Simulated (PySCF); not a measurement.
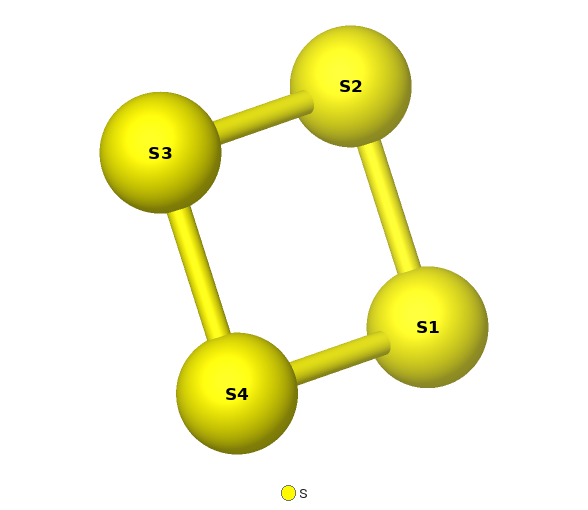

The species has charge +2 and is a spin singlet. The computed structure is the end point of a PBE0-D3(BJ)/def2-SVP optimisation. No frequency run is at hand to confirm it as a minimum. Electric field gradients from the ground-state density, B3LYP/pcJ-1 (PySCF 2.14.0), non-relativistic apart from any core potentials.

Give the largest field-gradient component, the quadrupole coupling constant and the asymmetry for 33S at S1 (Q = −67.81 mb).

| atom | V_zz (a.u.) | e²qQ/h (MHz) | η |
| --- | --- | --- | --- |
| S1 | 1.845 | −29.4 | 0.94 |

Time and hardware: the B3LYP/pcJ-1 indirect spin-spin coupling run behind this (4 atoms in its input) took 8.5 s (wall time) on one thread (processor not recorded).
